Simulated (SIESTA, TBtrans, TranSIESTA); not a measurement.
# Green-function transport: Pd(111) with the stacking steps -, first of a series, part 2 of 4

Aim: the trend of the conductance over a series that starts from Pd(111) with the stacking steps -. The current runs along the third cell vector; the first and last atoms are layers of the leads.

SIESTA 5.4.2, TranSIESTA 5.4.2 and TBtrans 5.4.2; PBE, numerical atomic orbitals (DZP), PseudoDojo norm-conserving files converted to PSML; Green functions with half-infinite leads (the session's first sound run).

So far. Step 2 (One principal layer of the lead): SIESTA lists orbital radii in bohr. The longest on the lead's atoms, 7.50 bohr, is 3.97 Å, so two such orbitals overlap up to 7.94 Å; the nearest atoms of layers two apart are 9.24 Å apart. The projectors of the pseudopotentials let the Hamiltonian reach a little farther than the overlap. Step 3 (The junction at zero bias, 14 atoms, case reversed …): The open region is not held to a fixed charge; it ends 3.1e-4 electron over neutrality, which is small.

In doubt: a PseudoDojo file used here is known to give poor structures and forces, which bears on pressures, cells, forces and phonons.

## (4) T(E) at 0 V, 14 atoms, case reversed stacking steps 1

This step: PBE, numerical atomic orbitals (DZP), PseudoDojo norm-conserving files converted to PSML; open system by non-equilibrium Green functions (TBtrans 5.4.2).

With the Hamiltonian fixed, the transmission follows on an energy grid along the real axis; no further self-consistency is needed.

The input, TBT.fdf:

```
TS.Voltage 0 eV
%block TBT.k
  18 0 0 0.0
  0 18 0 0.0
  0 0 1 0.0
%endblock TBT.k
%block TBT.Contour.line
  from -1.02 eV to 1.02 eV
  delta 0.04 eV
  method mid-rule
%endblock TBT.Contour.line
TBT.T.Bulk true
TBT.DOS.Gf true
TBT.T.Eig 0
TBT.Elecs.Eta 0.0001 eV
%include DEV.fdf
```

Started as:

```console
$ OMP_NUM_THREADS=1 mpirun -n 4 tbtrans TBT.fdf > s0.tbt0.out
```

What it wrote:

```text
[set-up: chosen lines alone; mixer, timer, moment and ruler lines and repeats of a warning are left out throughout]
                           *  WELCOME TO TBtrans  *
reinit: Reading from file TBT.fdf
reinit: System Label: DEV
tbt: Number of transport k-points = 164
tbt: Electronic temperature (reference)             =  300.0000 K
tbt: No applied bias
tbt:           >> Electrodes <<
tbt: >> Left
tbt:   Chemical shift                               =    0.000000 eV
tbt:   Electronic temperature                       =  300.000000 K
tbt:   Electrode self-energy imaginary Eta          =  0.1000E-03 eV
tbt: >> Right
tbt:   Chemical shift                               =    0.000000 eV
tbt:   Electronic temperature                       =  300.000000 K
tbt:   Electrode self-energy imaginary Eta          =  0.1000E-03 eV
ts:              >> TBtrans contour <<
 Left principal cell is perfect!
 Right principal cell is perfect!
Region (8): [A]-device
  [ 4 -- 11 ]
  [ 1 -- 3 ]
  [ 4 -- 6 ]
  [ 12 -- 14 ]
  [ 9 -- 11 ]
Region (4): [TRI] device region
tbt: [memory] sum of electrode and sparse: 5.483 MB
tbt: Estimated file size of DEV.TBT.nc: 8.592 MB
[...]
Currents (ensure entire Fermi function window):
Left -> Right, V [V] / I [A]:  0.00000     V /  0.00000     A
Left -> Right, V [V] / P [W]:  0.00000     V /  0.00000     W
```

The job ended after 53 s (4 MPI ranks of Arm Neoverse V1, shared host; peak memory 0.18 GiB).

Numbers from this step:

| Item | Value |
| --- | --- |
| transmission at the Fermi level | 0.8409 |
| open channels of the lead | 1.390 |
| conductance | 0.8495 G₀ |
| conductance per area | 9.79e14 S/m² |
| thermopower | 21.82 μV/K |

One spin. Transmission against energy, zero at the Fermi level:

```
energy (eV)  transmission
     -1.000          1.43
     -0.880          1.42
     -0.760          1.53
     -0.720          1.57
     -0.640          1.42
     -0.520          1.42
     -0.400          1.50
     -0.280          1.60
     -0.160          1.51
     -0.040         0.924
      0.000         0.841
      0.040         0.746
      0.160         0.510
      0.280         0.416
      0.400         0.441
      0.520         0.486
      0.640         0.507
      0.760         0.515
      0.880         0.528
      1.000         0.533
```

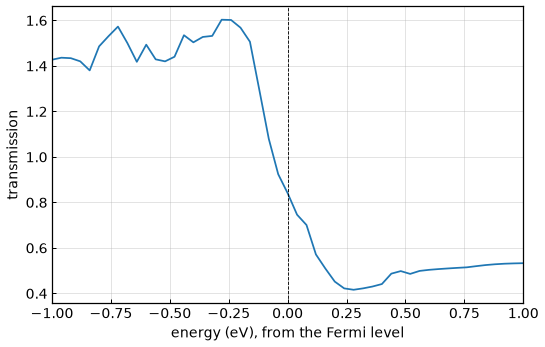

Transmission against energy.

At the mean Fermi level; k in fractions of b1, b2. Transmission by k, the first 40 of 164 rows:

| k1 | k2 | weight | t |
| --- | --- | --- | --- |
| -0.4444 | -2.77e-17 | 0.006173 | 1.395 |
| -0.3889 | -2.48e-17 | 0.006173 | 1.341 |
| -0.3333 | -1.70e-17 | 0.006173 | 1.871 |
| -0.2778 | -1.67e-17 | 0.006173 | 1.833 |
| -0.2222 | -1.38e-17 | 0.006173 | 1.648 |
| -0.1667 | -8.52e-18 | 0.006173 | 1.236 |
| -0.1111 | -6.92e-18 | 0.006173 | 0.9963 |
| -0.05556 | -3.46e-18 | 0.006173 | 0.988 |
| 0 | 0 | 0.003086 | 0.9999 |
| 0.5 | 3.05e-17 | 0.003086 | 0.9844 |
| -0.4444 | 0.05556 | 0.006173 | 0.7108 |
| -0.3889 | 0.05556 | 0.006173 | 0.6604 |
| -0.3333 | 0.05556 | 0.006173 | 0.3021 |
| -0.2778 | 0.05556 | 0.006173 | 1.277 |
| -0.2222 | 0.05556 | 0.006173 | 0.76 |
| -0.1667 | 0.05556 | 0.006173 | 0.9409 |
| -0.1111 | 0.05556 | 0.006173 | 0.9705 |
| -0.05556 | 0.05556 | 0.006173 | 0.9795 |
| 0 | 0.05556 | 0.006173 | 0.988 |
| 0.05556 | 0.05556 | 0.006173 | 0.988 |
| 0.1111 | 0.05556 | 0.006173 | 0.9796 |
| 0.1667 | 0.05556 | 0.006173 | 0.9705 |
| 0.2222 | 0.05556 | 0.006173 | 0.9409 |
| 0.2778 | 0.05556 | 0.006173 | 0.7595 |
| 0.3333 | 0.05556 | 0.006173 | 1.278 |
| 0.3889 | 0.05556 | 0.006173 | 0.3022 |
| 0.4444 | 0.05556 | 0.006173 | 0.6551 |
| 0.5 | 0.05556 | 0.006173 | 0.7127 |
| -0.4444 | 0.1111 | 0.006173 | 0.07993 |
| -0.3889 | 0.1111 | 0.006173 | 0.6226 |
| -0.3333 | 0.1111 | 0.006173 | 0.507 |
| -0.2778 | 0.1111 | 0.006173 | 0.05912 |
| -0.2222 | 0.1111 | 0.006173 | 0.5882 |
| -0.1667 | 0.1111 | 0.006173 | 0.8447 |
| -0.1111 | 0.1111 | 0.006173 | 0.9201 |
| -0.05556 | 0.1111 | 0.006173 | 0.9705 |
| 0 | 0.1111 | 0.006173 | 0.9963 |
| 0.05556 | 0.1111 | 0.006173 | 0.9796 |
| 0.1111 | 0.1111 | 0.006173 | 0.9963 |
| 0.1667 | 0.1111 | 0.006173 | 0.9706 |

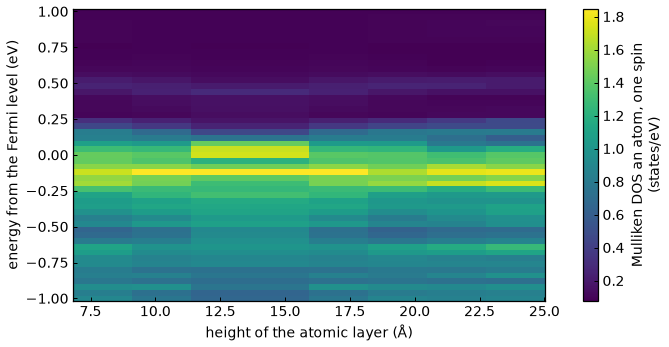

Mulliken DOS an atom, one spin over height of the atomic layer and energy from the Fermi level.

One spin. Table of open channels of the lead by energy, zero at the Fermi level:

| energy (eV) | open channels of the lead |
| --- | --- |
| -1.000 | 1.87 |
| -0.880 | 1.72 |
| -0.760 | 1.87 |
| -0.640 | 1.89 |
| -0.520 | 1.74 |
| -0.400 | 1.87 |
| -0.280 | 1.96 |
| -0.160 | 2.03 |
| -0.040 | 1.58 |
| 0.000 | 1.39 |
| 0.040 | 1.15 |
| 0.160 | 0.872 |
| 0.280 | 0.484 |
| 0.400 | 0.484 |
| 0.520 | 0.521 |
| 0.640 | 0.521 |
| 0.760 | 0.540 |
| 0.880 | 0.577 |
| 1.000 | 0.577 |

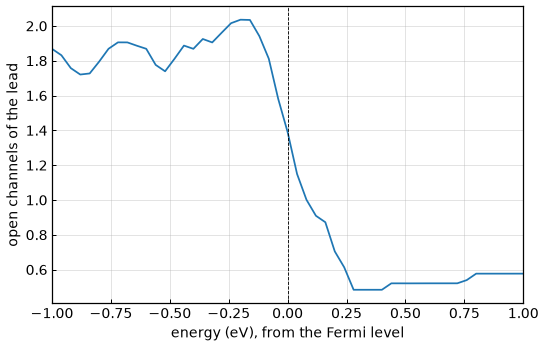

Open channels of the lead against energy.

One spin; device region. Density of states, device against energy, zero at the Fermi level; read off at these points:

```csv
energy (eV),"density of states, device (states/eV)"
-1.000,6.37
-0.920,7.15
-0.880,5.84
-0.760,7.12
-0.640,8.56
-0.520,5.89
-0.400,8.29
-0.280,9.34
-0.160,11.9
-0.120,14.5
-0.040,10.7
0.000,11.7
0.040,10.7
0.160,5.46
0.280,0.908
0.400,1.01
0.520,1.44
0.640,0.732
0.760,0.639
0.880,0.732
1.000,0.677
```

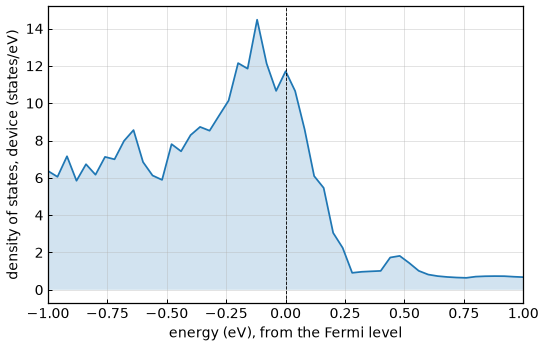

Density of states, device, plotted against energy.

The conductance is 0.849 G0. By hand: With G0 = 2e²/h = 77.48 µS, G = 0.849 × 77.48 µS = 65.8 µS, a resistance of 15.2 kΩ a cell. Mott's formula S = −(π²k²T/3e) d ln T/dE has the factor 7.33 µV/K × eV at 300 K; T(−0.05 eV) = 0.9631 and T(+0.05 eV) = 0.7349 give a slope of -2.70 per eV and S ≈ 19.8 µV/K, against 21.8 from the full integral. Per area that is a resistance of 0.00102 Ω µm², or 0.394 fΩ m² once the contact resistance of the lead's 1.383 channels (thermal mean) is taken off.

## (5) The junction at zero bias, 16 atoms, case reversed stacking steps 2

This step: PBE, numerical atomic orbitals (DZP), PseudoDojo norm-conserving files converted to PSML; open system by non-equilibrium Green functions (TranSIESTA 5.4.2).

System of this step: Pd(111) with the stacking steps - -. The cell holds 16 atoms: 16 Pd. Cell: a = 2.786 Å, b = 2.786 Å, c = 36.396 Å, α = 90.0°, β = 90.0°, γ = 60.0°. Regions: left electrode layer, 3 atoms (3 Pd); scattering region, 10 atoms (10 Pd); right electrode layer, 3 atoms (3 Pd). The structure's axis is c.

Changed here: reversed stacking steps 2.

The input, DEV.fdf:

```
SystemLabel DEV
NumberOfAtoms 16
NumberOfSpecies 1
%block ChemicalSpeciesLabel
  1 46 Pd
%endblock ChemicalSpeciesLabel
LatticeConstant 1.0 Ang
%block LatticeVectors
  2.786001 0.000000 0.000000
  1.393000 2.412747 0.000000
  0.000000 0.000000 36.396161
%endblock LatticeVectors
AtomicCoordinatesFormat Ang
%block AtomicCoordinatesAndAtomicSpecies
  0.000000 0.000000 1.137380 1
  1.393000 0.804249 3.412140 1
  2.786001 1.608498 5.686900 1
  0.000000 0.000000 7.961660 1
  1.393000 0.804249 10.236420 1
  2.786001 1.608498 12.511180 1
  1.393000 0.804249 14.785940 1
  0.000000 0.000000 17.060700 1
  1.393000 0.804249 19.335461 1
  2.786001 1.608498 21.610221 1
  0.000000 0.000000 23.884981 1
  1.393000 0.804249 26.159741 1
  2.786001 1.608498 28.434501 1
  0.000000 0.000000 30.709261 1
  1.393000 0.804249 32.984021 1
  2.786001 1.608498 35.258781 1
%endblock AtomicCoordinatesAndAtomicSpecies
XC.Functional GGA
XC.Authors PBE
PAO.BasisSize DZP
PAO.EnergyShift 0.01 Ry
PAO.SplitNorm 0.15
Mesh.Cutoff 300 Ry
ElectronicTemperature 300 K
Spin non-polarized
MaxSCFIterations 200
SCF.MustConverge true
SCF.DM.Tolerance 0.002
SCF.H.Tolerance 0.03 eV
TS.SCF.DM.Tolerance 0.0001
TS.SCF.H.Tolerance 2.205e-04 Ry
SCF.Mixer.Method Pulay
SCF.Mixer.Weight 0.05
SCF.Mixer.History 10
WriteMullikenPop 1
%block kgrid.MonkhorstPack
  10 0 0 0.0
  0 10 0 0.0
  0 0 2 0.0
%endblock kgrid.MonkhorstPack
%block TS.Elecs
  Left
  Right
%endblock TS.Elecs
%block TS.Elec.Left
  HS ELEC.TSHS
  DM-init bulk
  chemical-potential Left
  semi-inf-direction -A3
  electrode-position 1
  bulk true
  Eta 0.0001 eV
  Out-of-core true
  tbt.Out-of-core false
%endblock TS.Elec.Left
%block TS.Elec.Right
  HS ELEC.TSHS
  DM-init bulk
  chemical-potential Right
  semi-inf-direction +A3
  electrode-position end -1
  bulk true
  Eta 0.0001 eV
  Out-of-core true
  tbt.Out-of-core false
%endblock TS.Elec.Right
%block TS.ChemPots
  Left
  Right
%endblock TS.ChemPots
%block TS.ChemPot.Left
  mu V/2
  contour.eq
    begin
      C-Left
      T-Left
    end
%endblock TS.ChemPot.Left
%block TS.Contour.C-Left
  part circle
  from -110.0 eV + V/2 to -10 kT + V/2
  points 40
  method g-legendre
%endblock TS.Contour.C-Left
%block TS.Contour.T-Left
  part tail
  from prev to inf
  points 10
  method g-fermi
%endblock TS.Contour.T-Left
%block TS.ChemPot.Right
  mu -V/2
  contour.eq
    begin
      C-Right
      T-Right
    end
%endblock TS.ChemPot.Right
%block TS.Contour.C-Right
  part circle
  from -110.0 eV - V/2 to -10 kT - V/2
  points 40
  method g-legendre
%endblock TS.Contour.C-Right
%block TS.Contour.T-Right
  part tail
  from prev to inf
  points 10
  method g-fermi
%endblock TS.Contour.T-Right
TS.Elecs.Neglect.Principal true
TS.Contours.Eq.Pole 2.5 eV
%block TS.Contours.nEq
  neq
%endblock TS.Contours.nEq
%block TS.Contour.nEq.neq
  part line
  from -|V|/2 - 5 kT to |V|/2 + 5 kT
  delta 0.02 eV
  method mid-rule
%endblock TS.Contour.nEq.neq
Diag.ParallelOverK true
SaveElectrostaticPotential true
DM.UseSaveDM true
SolutionMethod transiesta
TS.Voltage 0 eV
TS.SCF.dQ.Converge false
TS.Contours.nEq.Eta 0.005 eV
```

Started as:

```console
$ OMP_NUM_THREADS=1 mpirun -n 4 siesta DEV.fdf > s1.scf0.out
```

What it wrote:

```text
[...]
initatomlists: Number of atoms, orbitals, and projectors:     16   304   288
siesta: k-grid: Number of k-points = 116
ts: Voltage                                         =    0.0000 Volts
Attempting to read DM, EDM from TSDE file... Failed...
Attempting to read DM from file... Failed...
InitMesh: MESH = 30 x 30 x 384 = 345600
[...]
iscf     Eharris(eV)        E_KS(eV)     FreeEng(eV)     dDmax    Ef(eV) dHmax(eV)
[...]
ts-scf:   40   -66581.486689   -66581.487820   -66581.487820  0.000225 -5.826420  0.005130
[...]
ts-scf:   42   -66581.472663   -66581.475849   -66581.475849  0.000521 -5.826420  0.001542
ts-q:   179.576    53.576     0.424    53.576     0.425  0.800E-03
ts-scf:   43   -66581.478850   -66581.477347   -66581.477347  0.000021 -5.826420  0.001142
[...]
SCF Convergence by DM+H criterion
max |DM_out - DM_in|         :     0.0000208275
max |H_out - H_in|      (eV) :     0.0011423561
     Q(TS) - Q(dev)          :     0.0008003963
SCF cycle converged after 43 iterations
Total charge                  [Q]  :    288.00080
Excess charge                [dQ]  :  8.00396E-04
siesta:         Total =  -58973.740809
siesta:         Fermi =      -5.826420
Job completed
```

Run time: 6.1 min. Hardware: 4 MPI ranks; peak memory 1 GiB.

The open region is not held to a fixed charge; it ends 8.0e-4 electron over neutrality, which is small.

## (6) Transmission at zero bias, 16 atoms, case reversed stacking steps 2

This step: PBE, numerical atomic orbitals (DZP), PseudoDojo norm-conserving files converted to PSML; open system by non-equilibrium Green functions (TBtrans 5.4.2).

TBT.fdf is that of step 4.

Started as:

```console
$ OMP_NUM_THREADS=1 mpirun -n 4 tbtrans TBT.fdf > s1.tbt0.out
```

What it wrote:

```text
[set-up: chosen lines alone; mixer, timer, moment and ruler lines and repeats of a warning are left out throughout]
                           *  WELCOME TO TBtrans  *
reinit: Reading from file TBT.fdf
reinit: System Label: DEV
tbt: Number of transport k-points = 164
tbt: Electronic temperature (reference)             =  300.0000 K
tbt: No applied bias
tbt:           >> Electrodes <<
tbt: >> Left
tbt:   Chemical shift                               =    0.000000 eV
tbt:   Electronic temperature                       =  300.000000 K
[...]
tbt:   Electronic temperature                       =  300.000000 K
tbt:   Electrode self-energy imaginary Eta          =  0.1000E-03 eV
ts:              >> TBtrans contour <<
 Left principal cell is perfect!
 Right principal cell is perfect!
Region (10): [A]-device
  [ 4 -- 13 ]
  [ 1 -- 3 ]
  [ 4 -- 6 ]
  [ 14 -- 16 ]
  [ 11 -- 13 ]
Region (5): [TRI] device region
tbt: [memory] sum of electrode and sparse: 6.102 MB
tbt: Estimated file size of DEV.TBT.nc: 9.805 MB
[...]
Currents (ensure entire Fermi function window):
Left -> Right, V [V] / I [A]:  0.00000     V /  0.00000     A
Left -> Right, V [V] / P [W]:  0.00000     V /  0.00000     W
```

Elapsed: 55 s, on 4 MPI ranks; peak memory 0.18 GiB.

One spin. The transmission by energy, zero at the Fermi level:

```csv
energy (eV),transmission
-1.000,1.45
-0.880,1.40
-0.760,1.51
-0.640,1.53
-0.520,1.54
-0.400,1.59
-0.280,1.73
-0.160,1.52
-0.040,1.000
0.000,0.919
0.040,0.843
0.160,0.588
0.280,0.407
0.400,0.444
0.520,0.507
0.640,0.515
0.760,0.516
0.880,0.527
1.000,0.535
```

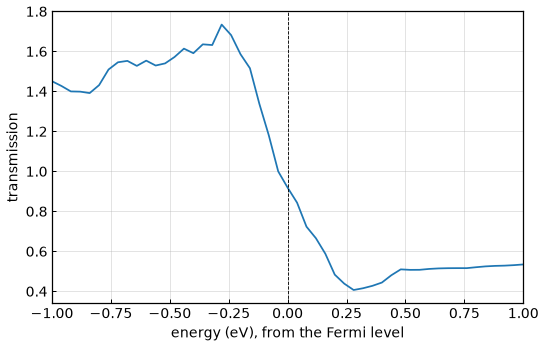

Transmission, plotted against energy.

The conductance is 0.928 G0, 9.3 % over that of the case reversed stacking steps 1. Per area that is a resistance of 9.3e-4 Ω µm², or 0.307 fΩ m² once the contact resistance of the lead's 1.383 channels (thermal mean) is taken off.

## (7) Self-consistent junction, 0 V, 15 atoms, case reversed stacking steps 3

This step: PBE, numerical atomic orbitals (DZP), PseudoDojo norm-conserving files converted to PSML; open system by non-equilibrium Green functions (TranSIESTA 5.4.2).

System of this step: Pd(111) with the stacking steps - - -. The cell holds 15 atoms: 15 Pd. Cell: a = 2.786 Å, b = 2.786 Å, c = 34.121 Å, α = 90.0°, β = 90.0°, γ = 60.0°. Regions: left electrode layer, 3 atoms (3 Pd); scattering region, 9 atoms (9 Pd); right electrode layer, 3 atoms (3 Pd). The structure's axis is c.

Changed here: reversed stacking steps 3.

Edit DEV.fdf of step 5 so:

```diff
@@ -1,3 +1,3 @@
 SystemLabel DEV
-NumberOfAtoms 16
+NumberOfAtoms 15
 NumberOfSpecies 1
@@ -10,3 +10,3 @@
   1.393000 2.412747 0.000000
-  0.000000 0.000000 36.396161
+  0.000000 0.000000 34.121401
 %endblock LatticeVectors
@@ -22,10 +22,9 @@
   0.000000 0.000000 17.060700 1
-  1.393000 0.804249 19.335461 1
-  2.786001 1.608498 21.610221 1
-  0.000000 0.000000 23.884981 1
-  1.393000 0.804249 26.159741 1
-  2.786001 1.608498 28.434501 1
-  0.000000 0.000000 30.709261 1
-  1.393000 0.804249 32.984021 1
-  2.786001 1.608498 35.258781 1
+  2.786001 1.608498 19.335461 1
+  0.000000 0.000000 21.610221 1
+  1.393000 0.804249 23.884981 1
+  2.786001 1.608498 26.159741 1
+  0.000000 0.000000 28.434501 1
+  1.393000 0.804249 30.709261 1
+  2.786001 1.608498 32.984021 1
 %endblock AtomicCoordinatesAndAtomicSpecies
```

Started as:

```console
$ OMP_NUM_THREADS=1 mpirun -n 4 siesta DEV.fdf > s2.scf0.out
```

What it wrote:

```text
[...]
initatomlists: Number of atoms, orbitals, and projectors:     15   285   270
siesta: k-grid: Number of k-points = 116
ts: Voltage                                         =    0.0000 Volts
Attempting to read DM, EDM from TSDE file... Failed...
Attempting to read DM from file... Failed...
InitMesh: MESH = 30 x 30 x 360 = 324000
[...]
iscf     Eharris(eV)        E_KS(eV)     FreeEng(eV)     dDmax    Ef(eV) dHmax(eV)
[...]
ts-scf:   17   -62895.611174   -62895.620040   -62895.620040  0.000112 -5.827127  0.004189
[...]
ts-scf:   19   -62895.608008   -62895.605885   -62895.605885  0.000051 -5.827127  0.003855
ts-q:   161.575    53.576     0.424    53.576     0.425  0.561E-03
ts-scf:   20   -62895.610807   -62895.608330   -62895.608330  0.000041 -5.827127  0.002584
[...]
SCF Convergence by DM+H criterion
max |DM_out - DM_in|         :     0.0000414137
max |H_out - H_in|      (eV) :     0.0025838450
     Q(TS) - Q(dev)          :     0.0005605030
SCF cycle converged after 20 iterations
Total charge                  [Q]  :    270.00056
Excess charge                [dQ]  :  5.60503E-04
siesta:         Total =  -55287.871791
siesta:         Fermi =      -5.827127
Job completed
```

It took 3.6 min on 4 MPI ranks; peak memory 0.97 GiB.

The open region is not held to a fixed charge; it ends 5.6e-4 electron over neutrality, which is small.

## (8) T(E) at 0 V, 15 atoms, case reversed stacking steps 3

This step: PBE, numerical atomic orbitals (DZP), PseudoDojo norm-conserving files converted to PSML; open system by non-equilibrium Green functions (TBtrans 5.4.2).

TBT.fdf is that of step 6.

Started as:

```console
$ OMP_NUM_THREADS=1 mpirun -n 4 tbtrans TBT.fdf > s2.tbt0.out
```

What it wrote:

```text
[set-up: chosen lines alone; mixer, timer, moment and ruler lines and repeats of a warning are left out throughout]
                           *  WELCOME TO TBtrans  *
reinit: Reading from file TBT.fdf
reinit: System Label: DEV
tbt: Number of transport k-points = 164
tbt: Electronic temperature (reference)             =  300.0000 K
tbt: No applied bias
tbt:           >> Electrodes <<
tbt: >> Left
tbt:   Chemical shift                               =    0.000000 eV
tbt:   Electronic temperature                       =  300.000000 K
[...]
tbt:   Electronic temperature                       =  300.000000 K
tbt:   Electrode self-energy imaginary Eta          =  0.1000E-03 eV
ts:              >> TBtrans contour <<
 Left principal cell is perfect!
 Right principal cell is perfect!
Region (9): [A]-device
  [ 4 -- 12 ]
  [ 1 -- 3 ]
  [ 4 -- 6 ]
  [ 13 -- 15 ]
  [ 10 -- 12 ]
Region (4): [TRI] device region
tbt: [memory] sum of electrode and sparse: 5.791 MB
tbt: Estimated file size of DEV.TBT.nc: 9.199 MB
[...]
Currents (ensure entire Fermi function window):
Left -> Right, V [V] / I [A]:  0.00000     V /  0.00000     A
Left -> Right, V [V] / P [W]:  0.00000     V /  0.00000     W
```

It took 59 s on 4 MPI ranks; peak memory 0.19 GiB.

One spin. Transmission against energy, zero at the Fermi level:

| energy (eV) | transmission |
| --- | --- |
| -1.000 | 1.33 |
| -0.800 | 1.44 |
| -0.680 | 1.58 |
| -0.600 | 1.54 |
| -0.400 | 1.54 |
| -0.200 | 1.46 |
| 0.000 | 0.862 |
| 0.200 | 0.445 |
| 0.400 | 0.463 |
| 0.600 | 0.492 |
| 0.800 | 0.505 |
| 1.000 | 0.534 |

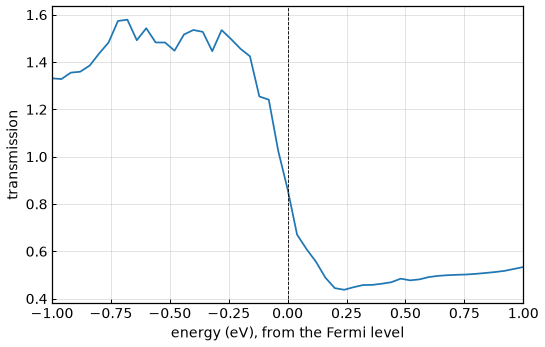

Transmission against energy.

The conductance is 0.865 G0, 1.8 % over that of the case reversed stacking steps 1. By hand: Mott's formula S = −(π²k²T/3e) d ln T/dE has the factor 7.33 µV/K × eV at 300 K; T(−0.05 eV) = 1.079 and T(+0.05 eV) = 0.6555 give a slope of -4.98 per eV and S ≈ 36.5 µV/K, against 31.4 from the full integral. Per area that is a resistance of 0.00100 Ω µm², or 0.376 fΩ m² once the contact resistance of the lead's 1.383 channels (thermal mean) is taken off.

(Part 2 of 4 ends here.)

[Logs are printed without paths, hosts, clocks, repeated set-up lines and the standing remarks that a program may print on its own settings, such as how far it seeks lower states.]

[Hosts, paths, dates, database ids (printed as entryN), source tags and the programs' standing remarks are cut or masked in the printed files.]

[The hand estimate by Mott's formula is printed only where it lies within 25 % of the full integral.]
